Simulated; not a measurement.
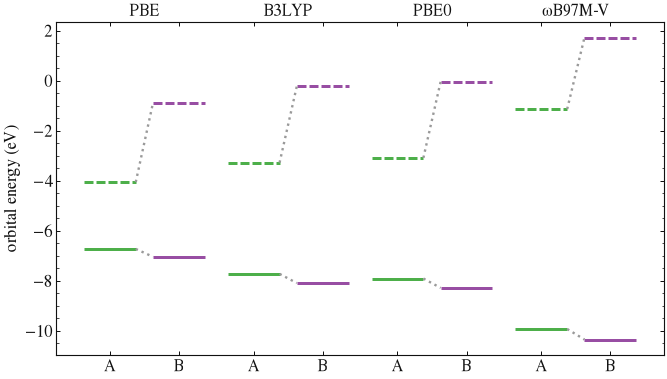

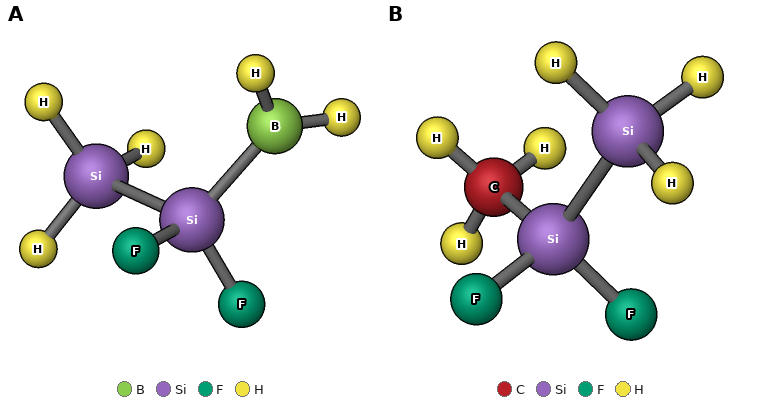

One change: A, BSi₂H₅F₂ (SMILES B[Si](F)(F)[SiH3]), becomes B, CH₆F₂Si₂ (SMILES C[Si](F)(F)[SiH3]). BH₂ on Si is replaced by CH₃. HOMO (solid) and LUMO (dashed) computed in def2-TZVPP at PBE0-D4/def2-TZVP geometries, both minima by their frequencies, gas phase. Empty levels above zero depend strongly on the basis.

### What does the change do to HOMO and LUMO?

PBE: the HOMO falls by 0.31 eV, the LUMO rises by 3.17 eV, and the separation goes from 2.67 to 6.16 eV. B3LYP: the HOMO falls by 0.37 eV, the LUMO rises by 3.06 eV, and the separation goes from 4.45 to 7.87 eV. PBE0: the HOMO falls by 0.37 eV, the LUMO rises by 3.05 eV, and the separation goes from 4.82 to 8.24 eV. ωB97M-V: the HOMO falls by 0.42 eV, the LUMO rises by 2.86 eV, and the separation goes from 8.79 to 12.07 eV.

### Do the functionals agree on the effect?

They agree on the direction for both levels; the HOMO shift lies between −0.42 and −0.31 eV and the LUMO shift between 2.86 and 3.17 eV, while the separations themselves differ by up to 6.1 eV between functionals.
